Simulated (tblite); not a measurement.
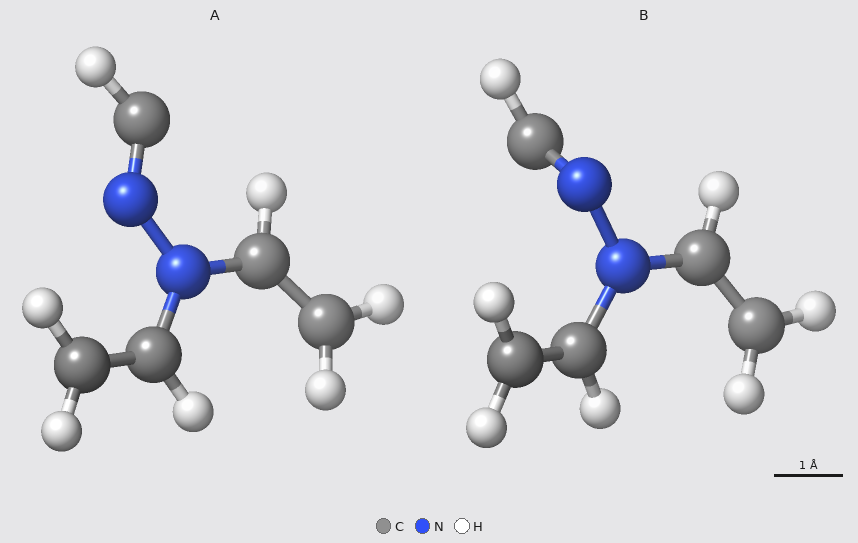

Two geometries of C$_{5}$H$_{7}$N$_{2}$ (multiplicity 2), drawn at one scale. One is the start of a relaxation, the other its converged end. Style: ball-and-stick. Shown at a tilt.

Theory: tblite 0.8.0, GFN2-xTB geometry optimisation, gas phase. 

Question: Which one is relaxed?

Answer: Structure A is the relaxed one. The energy falls by 0.706 eV in 84 geometry steps. A C atom moves most after the best rigid fit: 0.63 Å. Largest moves by element: C 0.63 Å, N 0.57 Å, H 0.50 Å. Near-neighbour distances that change, for instance: N–N 1.432 → 1.347 Å, C–N 1.284 → 1.238 Å, C–N 1.431 → 1.387 Å, C–H 1.102 → 1.078 Å. Bond angles that change, for instance: C–N–N 112.9° → 127.9°, N–C–H 117.5° → 111.2°, H–C–H 122.1° → 117.5°. Among other motions, groups turn about N–N by about 80°. The run took 0.53 s on 1 thread of Intel(R) Xeon(R) Processor @ 2.70GHz, with other jobs on the host.
